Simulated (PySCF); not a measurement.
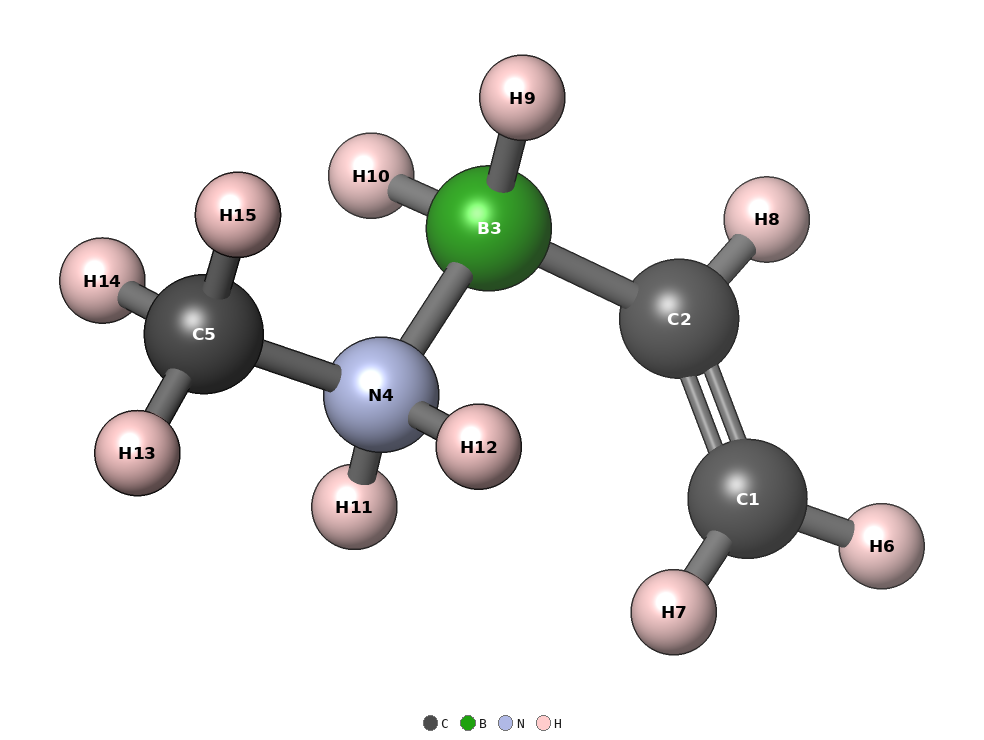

The computed structure is the end point of a PBE0-D3(BJ)/def2-SVP optimisation. No frequency run is at hand to confirm it as a minimum. Properties computed with B3LYP/cc-pVTZ indirect spin-spin coupling, non-relativistic, gas phase (PySCF 2.14.0). Isotopes: 11B, 13C, 1H, 15N.

Give the spin–spin coupling constants of these pairs, with the number of bonds between them: C2/N4, N4/H9, N4/H10, B3/H13, B3/H6, B3/H14.

```csv
pair,bonds apart,J (Hz)
"C2, N4",2,−1.3
"N4, H9",2,−1.9
"N4, H10",2,−1.9
"B3, H13",3,4.7
"B3, H6",3,7.6
"B3, H14",3,1.0
```

Run time: the B3LYP/cc-pVTZ indirect spin-spin coupling run behind this (15 atoms in its input) took 48 s of wall time on one thread of Arm Neoverse V2, with a peak memory of 1 GiB. The host was shared, so the time is rough.
